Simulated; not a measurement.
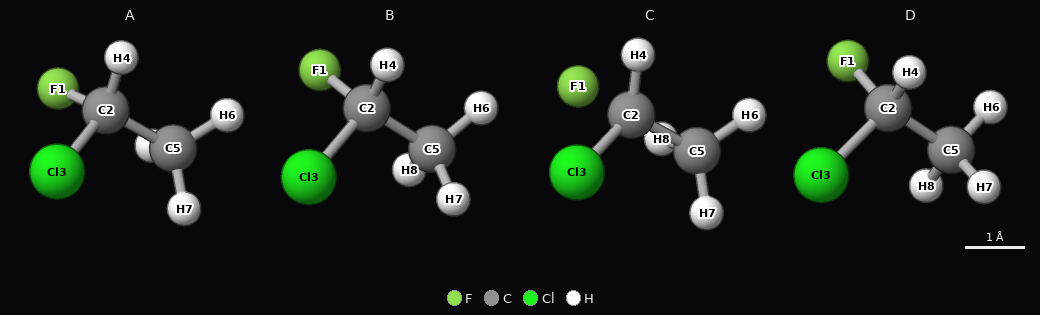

4 geometries from one relaxation of C₂H₄ClF (started from a transition state, displaced along its imaginary mode), in shuffled order. A ball-and-stick model, seen at a tilt.

These are results of RKS PBE0-D4/def2-TZVP, not measurements. Set-up: force threshold 0.005 eV/Å; at most 200 steps.

**Put them in the order of the run, from the start to the converged end.**

C, A, B, D. They are steps 0, 2, 7, 12, at +37.0 kcal/mol, +11.2 kcal/mol, +2.18 kcal/mol relative to the last. H8 moves most after the best rigid fit: 0.81 Å. By element the largest moves are H 0.81 Å, F 0.55 Å, Cl 0.45 Å, C 0.15 Å. Some distances before and after: F1–C2 1.606 → 1.363 Å, C2–Cl3 1.697 → 1.783 Å, C5–H8 1.021 → 1.090 Å, C2–H4 1.112 → 1.091 Å. Bond angles that change, for instance: C2–C5–H8 81.1° → 110.0°, C2–C5–H7 117.3° → 110.2°, Cl3–C2–C5 118.1° → 111.2°. The energy falls by 37.0 kcal/mol in 12 geometry steps. The largest force component goes from 3.5 to 0.0016 eV/Å. The run took 36 s on 2 threads of Arm Neoverse V2, with other jobs on the host.
